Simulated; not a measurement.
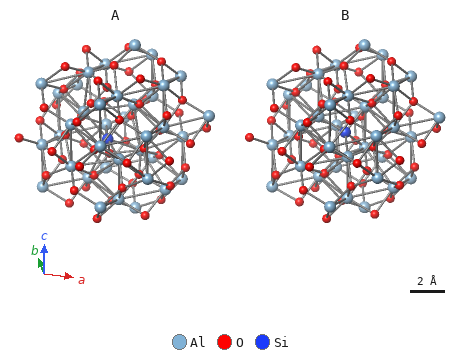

Two geometries of a defect cell of composition Al$_{48}$O$_{71}$Si (cell charge +1), drawn at one scale. One is the start of a relaxation, the other its converged end. A ball-and-stick model of the atoms within 5.8 Å of the atom that moves most (axes of the cell of the calculation (origin shifted)), seen from a free direction.

All numbers below come from an electronic-structure code, DFT, PBEsol, PAW, plane waves. Settings: plane-wave cutoff 420 eV; k-point mesh 1 × 1 × 1; mesh shifted by (0.25, 0.25, 0.25); collinear spin; atoms relaxed in a fixed cell; force threshold 0.03 eV/Å; at most 80 steps.

Q: Which geometry has the lower energy?

A: Structure A is the relaxed one. The largest move is that of the Si atom, 0.67 Å roughly along [−1 0 −1]. Largest moves by element: Si 0.67 Å, Al 0.40 Å, O 0.39 Å. The lattice vectors keep their values. Among the contacts that change: O–Si 2.715 → 1.842 Å, Al–Si 1.968 → 2.559 Å, Al–Si 3.408 → 2.848 Å, Al–O 1.973 → 2.459 Å. Bond angles that change, for instance: Al–Si–Al 129.9° → 105.8°, Al–Si–Al 96.6° → 78.4°, Al–Si–Al 83.8° → 72.1°. Over 15 geometry steps the energy falls by 9.675 eV per cell of the calculation. The largest force component goes from 14 to 0.012 eV/Å. The run took 43 s on 1 × NVIDIA GB300 Max-Q with 8 threads of Arm Neoverse-V2, peak memory 2.2 GiB.

Limits of the set-up: the cell is charged, on a uniform background, and energies carry no finite-size correction.
